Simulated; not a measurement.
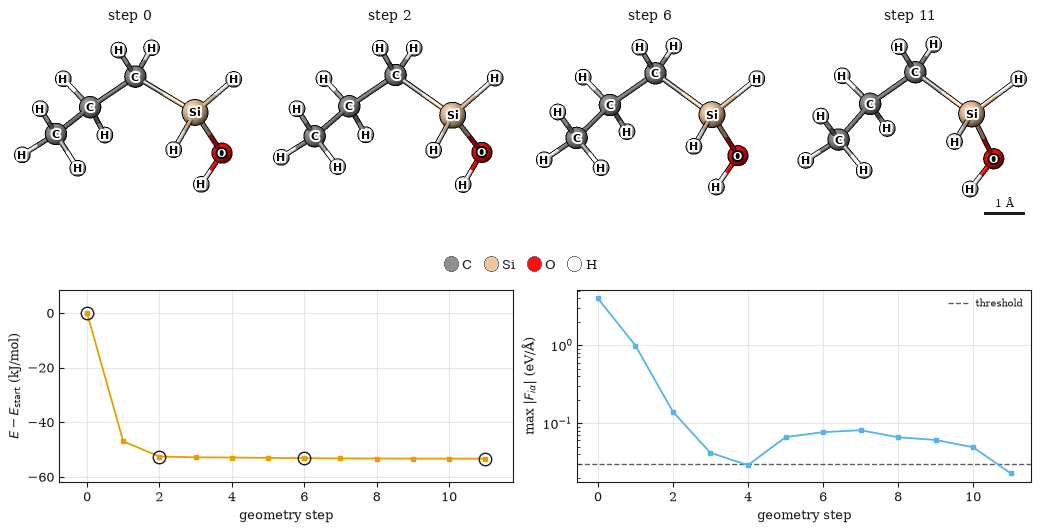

Frames of a relaxation of C₃H₁₀OSi (coarse preliminary run), marked on the history of the run. A ball-and-stick model, seen face on.

The start comes from a force field.

Theory: RKS PBE-D4/def2-SVP. Set-up: force threshold 0.03 eV/Å; at most 200 steps.

What happens along the run?

The energy falls by 53.3 kJ/mol in 11 geometry steps. Largest force component: 4 eV/Å at the start, 0.023 eV/Å at the end. The forces were under the threshold at step 4 (counted from 0), but the run went on from there. An H atom moves most after the best rigid fit: 0.33 Å. By element the largest moves are H 0.33 Å, O 0.25 Å, C 0.17 Å, Si 0.12 Å. Near-neighbour distances that change, for instance: H–Si 1.405 → 1.501 Å, C–H 1.032 → 1.110 Å, H–Si 1.571 → 1.512 Å, O–Si 1.637 → 1.691 Å. Among the angles between lasting bonds that change: C–Si–H 104.7° → 110.9°, O–Si–H 104.6° → 110.6°, O–Si–H 111.0° → 105.4°. The run took 18 s on 4 threads of AMD EPYC 7B13, on a shared host. From step 0 to 2: the Si atom moves most (0.11 Å), energy −52.5 kJ/mol. From step 2 to 6: an H atom moves most (0.20 Å), energy −0.60 kJ/mol. From step 6 to 11: an H atom moves most (0.20 Å), energy −0.19 kJ/mol.

```csv
step,"E − E(0), kJ/mol","largest force component, eV/Å"
0,0.00,3.9826
1,-46.97,0.9909
2,-52.51,0.1397
3,-52.80,0.0417
4,-52.87,0.0290
5,-53.01,0.0662
6,-53.11,0.0767
7,-53.18,0.0812
8,-53.24,0.0660
9,-53.26,0.0609
10,-53.28,0.0492
11,-53.30,0.0228
```
